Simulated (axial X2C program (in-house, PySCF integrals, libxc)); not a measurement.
## SeMg: relativistic diatomic calculation

- system: SeMg, single determinant with Ω = 0.
- method: HF, two-component X2C with atomic mean-field Coulomb and Gaunt terms, Se dyall-cv3z, Mg dyall-cv3z (cores contracted) (axial X2C program (in-house, PySCF integrals, libxc))

### The input
```
{"zs": [34, 12], "q": 0, "bas": ["dyall-cv3z", "dyall-cv3z"], "levels": ["PBE0", "HF", "PW91"], "cc": true, "r0": 2.39, "thr": -2.0, "nmax": 90, "npts": 10, "nst": 2, "ntry": 6}
```

The line is the task of a batch: nuclear charges, charge, bases, the levels to run, a first guess of the distance and further settings. This report covers HF with spin-orbit coupling. The log is that of the reference distance 2.263 Å.

Hardware: 1 thread of Arm Neoverse V2, 24 GiB of memory available, shared host.

Launched within a batch (the task file carries these settings):
```bash
python <driver script> task.json out
```

### Output
```
two-component X2C + atomic mean field  HF
basis functions 186  fitting functions 897  grid points 5083
iter        total energy     max residual
   1      -2627.217041618     1.83e-01
   2      -2627.237241022     5.75e-03
   3      -2627.237753959     3.65e-03
   4      -2627.237876800     1.08e-03
   5      -2627.237894498     1.58e-04
   6      -2627.237896925     6.96e-05
   7      -2627.237897701     5.98e-05
   8      -2627.237898475     4.65e-05
   9      -2627.237899125     2.88e-05
  10      -2627.237899407     1.44e-05
  11      -2627.237899492     5.12e-06
  12      -2627.237899506     1.28e-06
  13      -2627.237899506     4.15e-07
converged
one-electron -3850.79771884  Coulomb 1232.04740028  exact exchange -102.97766740  xc functional 0.00000000  nuclear repulsion 95.40623158  atomic mean-field constant -0.91614512
correlated 8  virtual 258  natural virtual 90  E(MP2) -0.188388648  MP2 remainder -0.003364974
iter   CCSD correlation   residual
   1     -0.191064019   1.26e-01
   2     -0.195879467   6.68e-02
   3     -0.198569863   2.95e-02
   4     -0.198549133   1.03e-02
   5     -0.198563457   3.19e-03
   6     -0.198573487   1.20e-03
   7     -0.198571069   5.98e-04
   8     -0.198577474   3.37e-04
   9     -0.198574010   1.90e-04
  10     -0.198574627   1.39e-04
  11     -0.198573113   1.04e-04
  12     -0.198573664   5.90e-05
  13     -0.198573759   2.36e-05
  14     -0.198573741   8.14e-06
(T) -0.012278169295789215  T1 0.0326  D1 0.0451  max T2 0.126
```

### The points of the curve

```csv
R (Å),E (hartree),"dipole (D; origin at the first atom, positive when the second is positive)",highest filled (eV),lowest empty (eV)
1.969,−2627.208196,8.13,−8.04,−1.23
2.059,−2627.225569,8.37,−7.89,−1.34
2.127,−2627.233007,8.50,−7.80,−1.40
2.195,−2627.236828,8.57,−7.74,−1.46
2.263,−2627.237900,8.59,−7.70,−1.51
2.342,−2627.236625,8.52,−7.70,−1.54
2.421,−2627.233509,8.34,−7.73,−1.56
2.523,−2627.227960,7.94,−7.69,−1.56
2.648,−2627.220316,7.21,−7.59,−1.52
2.829,−2627.209859,5.93,−7.46,−1.43
```

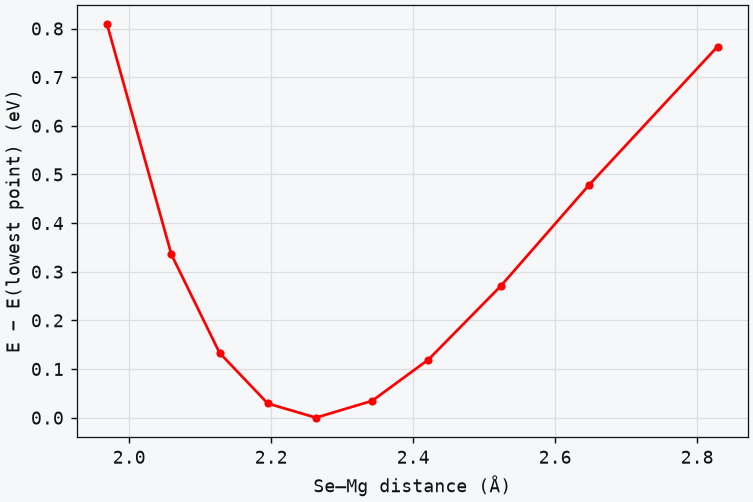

**Figure 1.** Energy at 10 bond lengths, for one set of occupations held fixed; the line joins the points. A polynomial of degree 6 through 9 points gives rₑ = 2.261 Å, ωₑ = 421.2 cm⁻¹, ωₑxₑ = 2.8 cm⁻¹ and Bₑ = 0.1787 cm⁻¹. The minimum lies 0.20 eV below Se + Mg, each computed as one determinant at the same level.

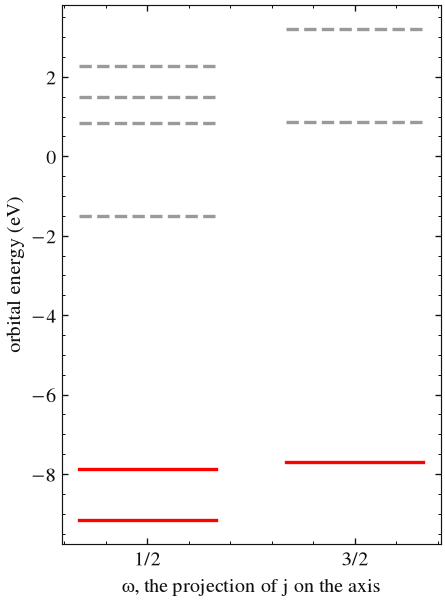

**Figure 2.** Orbital energies near the frontier at 2.26 Å, filled (solid) and empty (dashed); the Kramers partners at −ω are degenerate and not drawn. The highest filled spinor (3/2; 81 % Se p, 12 % Mg p) lies at −7.70 eV, the lowest empty one (1/2; 42 % Mg s, 40 % Mg p) at −1.51 eV.

### Key numbers

- outcome: converged
- bond length rₑ: 2.261 Å
- ωₑ: 421.2 cm⁻¹
- energy at the minimum: −2627.23790 hartree
- wall time: 2.1 s

### Notes

Hartree–Fock lacks correlation, so it usually binds too weakly. Caveats: at long range the curve rises above Se + Mg, so this determinant doesn't dissociate to them.
